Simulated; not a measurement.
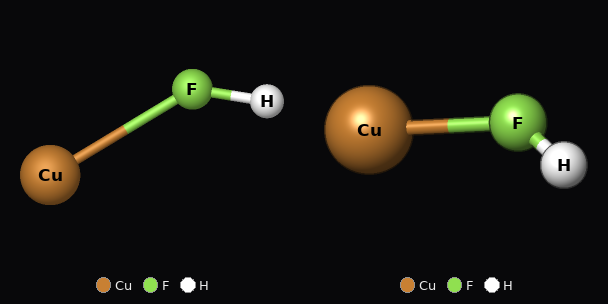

The same structure drawn twice, from different directions.

Charge +1, singlet. Computed geometry: PBE0-D4/def2-TZVP optimisation. Other spin states may lie lower.

**Give the formula.**

CuFH⁺, 3 atoms: 1 copper, 1 fluorine and 1 hydrogen.

**How many bonds of each kind are drawn?**

1 Cu–F, 1 F–H. Sticks follow a distance rule.

The parts below concern this one geometry. Atoms keep their numbers from picture to picture.

### Geometry

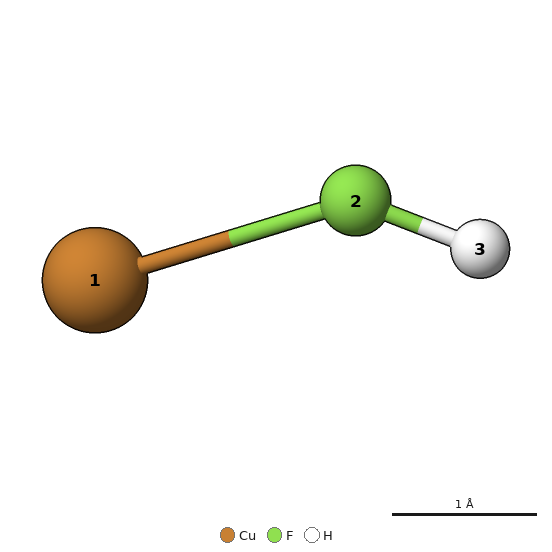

What are the angles Cu1–F2–H3?

```
    angle  degrees
Cu1–F2–H3    139.2
```

### Vibrations

Harmonic vibrations computed with RKS PBE0-D4/def2-TZVP at a stationary point of the same level.

**List the wavenumbers.**

3 modes: 275, 396, 3953 cm⁻¹.

### Electronic properties

Level of theory: RKS PBE0-D4/def2-TZVPPD.

Predict the main results.

- HOMO energy (Kohn–Sham orbital): −14.60 eV
- LUMO energy (Kohn–Sham orbital): −8.83 eV
- HOMO–LUMO gap: 5.76 eV

### Charges

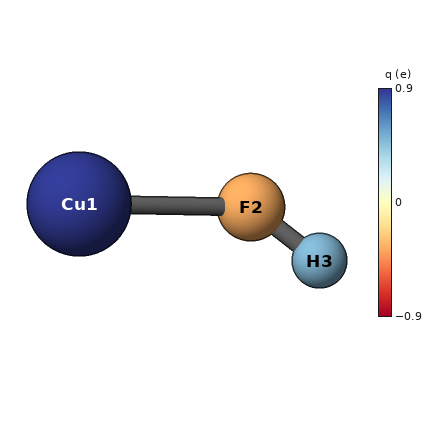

Atoms are coloured by their Mulliken charges. Properties computed with RKS PBE0-D4/def2-TZVP.

List the Mulliken charges.

| atom | value (e) |
| --- | --- |
| Cu1 | 0.88 |
| F2 | −0.36 |
| H3 | 0.48 |

Mulliken values depend strongly on the basis set and can even reverse the polarity of a bond.

Wall time of the runs with 3 atoms in the input: PBE0-D4/def2-TZVPPD, 0.45 s; PBE0-D4/def2-TZVP relaxation, 3.7 s; PBE0-D4/def2-TZVP vibrational analysis, 6 s. They ran on 2 threads of AMD EPYC 9R45. Launch command: `dft run in.yaml --threads 2 --pin off --events-out ev --progress --plain --max-ram 5222MiB`. The times give a sense of scale, and aren't a controlled comparison. The hosts were shared, so the times are rough. The program was a development build.
